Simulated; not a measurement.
Single-point calculation, with input and output: PrCuO₂ (part 1 of 3)

The run: single-point calculation of PrCuO₂ (4 atoms in the cell). Method and program: DFT PBE+U+J, scalar-relativistic, plane waves, PAW, U = 8 eV, J = 0.9 eV on Pr atom 2 f.

The structure was built on a prototype by a generator; it need not be a known phase. The run did not end well. It belongs to a series of runs on one base structure; here: random orbitals: pairs, high filling.

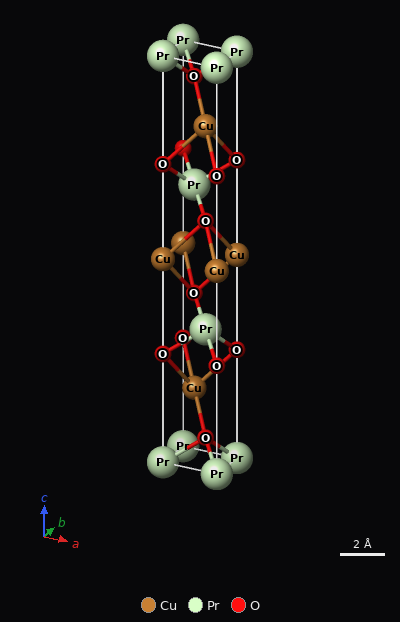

**Figure 1.** The structure as given in the input (ball-and-stick view of the cell 3 times as large as that of the calculation, set on its symmetry axes, seen slightly off an axis).

Input
```yaml
crystal:
  lattice:
    - [1.76694808, 1.02014795, 6.41469579]
    - [-1.76694808, 1.02014795, 6.41469579]
    - [0.0, -2.0402959, 6.41469579]
  atoms:
    - { symbol: Cu, position: [0.5, 0.5, 0.5] }
    - { symbol: Pr, position: [0.0, 0.0, 0.0], spin: 2.0 }
    - { symbol: O, position: [0.2667, 0.2667, 0.2667] }
    - { symbol: O, position: [0.7333, 0.7333, 0.7333] }
basis:
  ecutwfc: 420
  ecutrho_ratio: 4
kpoints:
  mp_grid: { grid: [6, 6, 6] }
hamiltonian:
  xc: pbe
  hubbard:
    sites:
      - { site: 1, l: f, u: 8.0, j: 0.9, starting_ns: [{ spin: up, occupation_matrix: s1up }, { spin: down, occupation_matrix: s1down }] }
    occupation_matrices:
      s1up:
        matrix:
          - [0.25587, 0.0, 0.0, 0.0, 0.0, 0.0, -0.41042]
          - [0.0, 0.02, 0.0, 0.0, 0.0, 0.0, 0.0]
          - [0.0, 0.0, 0.02, 0.0, 0.0, 0.0, 0.0]
          - [0.0, 0.0, 0.0, 0.495, 0.475, 0.0, 0.0]
          - [0.0, 0.0, 0.0, 0.475, 0.495, 0.0, 0.0]
          - [0.0, 0.0, 0.0, 0.0, 0.0, 0.02, 0.0]
          - [-0.41042, 0.0, 0.0, 0.0, 0.0, 0.0, 0.73413]
      s1down:
        matrix:
          - [0.02, 0.0, 0.0, 0.0, 0.0, 0.0, 0.0]
          - [0.0, 0.02, 0.0, 0.0, 0.0, 0.0, 0.0]
          - [0.0, 0.0, 0.02, 0.0, 0.0, 0.0, 0.0]
          - [0.0, 0.0, 0.0, 0.02, 0.0, 0.0, 0.0]
          - [0.0, 0.0, 0.0, 0.0, 0.02, 0.0, 0.0]
          - [0.0, 0.0, 0.0, 0.0, 0.0, 0.02, 0.0]
          - [0.0, 0.0, 0.0, 0.0, 0.0, 0.0, 0.02]
    ns_hold: until_converged
scf:
  occupations: { method: gaussian, width: 0.05 }
  lower_state_search: "off"
  max_iter: 150
output:
  forces: true
  stress: true
  eigenvalues: true
  populations: true
  hubbard: { sites: [{ site: 1, l: f }] }
magnetization:
  spin_polarized: true
```

Command:
```bash
dft run input.yaml --threads 4 --pin off --max-ram 6144MiB --backend cpu --events-out ev --progress --plain --runs-dir out
```

The program's output
```
Warning: crystal.symmetry: narrowed to the stabiliser of the occupation matrices — unitary ops 12 → 2; lowered by the specified shell (site 1, l: f); largest admitted image defect 2.2e-16, smallest excluded 4.1e-1 — at a splitting's scale: the group the occupation matrices' own texture admits
basis.fft_grid_basis auto: the FFT boxes are laid along the combinations [[1, 0, -1], [0, 1, -1], [0, 0, 1]] of the cell's own vectors, 3.534, 3.534 and 6.731 Å long. The dense box has 24×24×45 points. Along the cell's own vectors, as sized, it would have 45×45×45, 3.52 times as many. Of the 12 symmetry operations that the crystal satisfies within crystal.symmetry.tolerance (time reversal apart; of a slab, those that keep its plane) the dense box along the cell's own vectors carries 12, and the one as laid loses 8 of those. basis.fft_grid_basis: typed keeps the cell's own vectors: state it where this run's energies or levels are differenced outside the engine with another run's, or held beside a run that keeps those vectors.
Cu: projections on atomic orbitals take those of the free atom [Ne] 3s2 3p6 3d10 4s1, of charge +0.00 (hamiltonian.pseudopotentials.projection_atoms); the dataset's partial waves leave at most 2.0e-6 of an orbital's norm unspanned inside its sphere
Pr: projections on atomic orbitals take those of the free atom [Kr 4d10] 4f3 5s2 5p6 5d0 6s2, of charge +0.00 (hamiltonian.pseudopotentials.projection_atoms); the dataset's partial waves leave at most 1.4e-3 of an orbital's norm unspanned inside its sphere
O: projections on atomic orbitals take those of the free atom [He] 2s2 2p4, of charge +0.00 (hamiltonian.pseudopotentials.projection_atoms); the dataset's partial waves leave at most 1.9e-8 of an orbital's norm unspanned inside its sphere
band count auto-derived: 31, from the close of a first SCF at 28 (N_el = 44.0; filled up to band 22; 28 by the electrons, moments and atoms)
Engine: dft, aarch64-unknown-linux-gnu
Pseudopotentials: kind: paw
Pseudopotential: Cu, paw, valence charge 19, recommended cutoff 420 eV (normal), Cu.paw
Pseudopotential: Pr, paw, valence charge 13, recommended cutoff 420 eV (normal), Pr.paw
Pseudopotential: O, paw, valence charge 6, recommended cutoff 420 eV (normal), O.paw
Functional definition: PBE
  parameter kappa = 0.804
  parameter beta = 0.06672455060314922
  exchange = pbe_x(kappa = kappa, mu = beta*pi^2/3)
  correlation = pbe_c(beta = beta)
Crystal: 4 atoms, lattice volume = 69.377 Å³
Basis set: ecut = 420 eV, 1329 PW (Γ), FFT grids on a1−a3, a2−a3, a3, exchange–correlation on 48×48×90 points (8 copies of the dense FFT grid, shifted against one another)
Bands: 28, of which v1, the nominal top of the filled ones, is band 22 counted from 1 (21 counted from 0)
Symmetry: 2 space group operations
k-points: 112 of 216
Non-local potential: Cu, projectors of the file, l = 0: 3, l = 1: 2, l = 2: 3, l = 3: 1
Non-local potential: Pr, projectors of the file, l = 0: 3, l = 1: 2, l = 2: 2, l = 3: 3
Non-local potential: O, projectors of the file, l = 0: 2, l = 1: 2, l = 2: 1
PAW form: soft (Blöchl's): semilocal exchange-correlation on the pseudo side does not see the compensation charge
PAW one-centre angular grid: Cu, 590 points (default); XC on 64 Gauss nodes
PAW one-centre angular grid: Pr, 590 points (default); XC on 64 Gauss nodes
PAW one-centre angular grid: O, 110 points (default); XC on 64 Gauss nodes
Initial density: superposition of atomic densities (chi_scale 0.1, normalization cell, long waves kept (reshape's long-wave potential 0.02 eV rms))
Starting moments: Σ|m| = 2 μB on 1 of 4 sites
Initial wavefunctions: pseudopotential atomic-orbital guess
Functional: x = pbe(κ = 0.804, μ = 0.2195149727645171), c = pbe(β = 0.06672455060314922)
```

The run behind this (4 atoms in its input) was stopped at its time limit after 3.8 min of wall time on 4 threads of Arm Neoverse V1, with a peak memory of 1.4 GiB. The host was shared, so the time is rough. The program was a development build.
